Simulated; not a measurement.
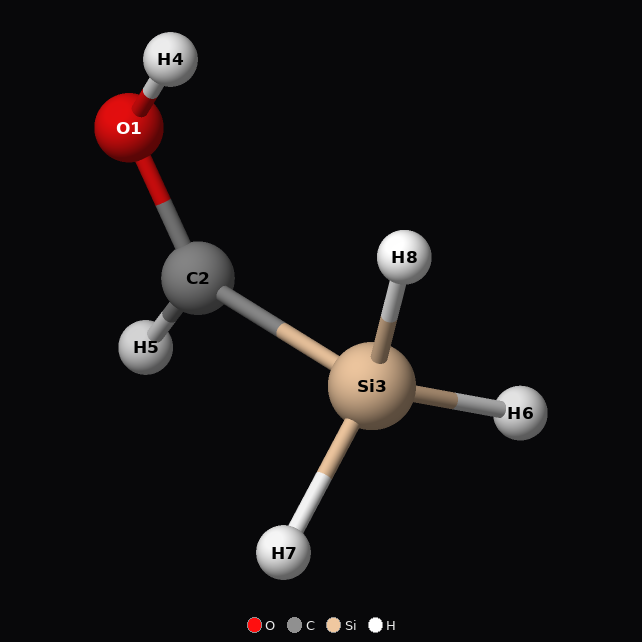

Atoms carry their numbers in the input. Charge +1, singlet. Computed geometry: PBE-D4/def2-SVP optimisation. No frequency run is at hand to confirm it as a minimum.

Give the bond lengths.

```json
{"bond": "O1–C2", "length (Å)": "1.272"}
{"bond": "O1–H4", "length (Å)": "0.994"}
{"bond": "C2–Si3", "length (Å)": "1.944"}
{"bond": "C2–H5", "length (Å)": "1.115"}
{"bond": "Si3–H6", "length (Å)": "1.500"}
{"bond": "Si3–H7", "length (Å)": "1.499"}
{"bond": "Si3–H8", "length (Å)": "1.495"}
```

Run time: the run behind this (8 atoms in its input) took 7.5 s of wall time on 2 threads of AMD EPYC 9R45. The host was shared, and the program was a development build.
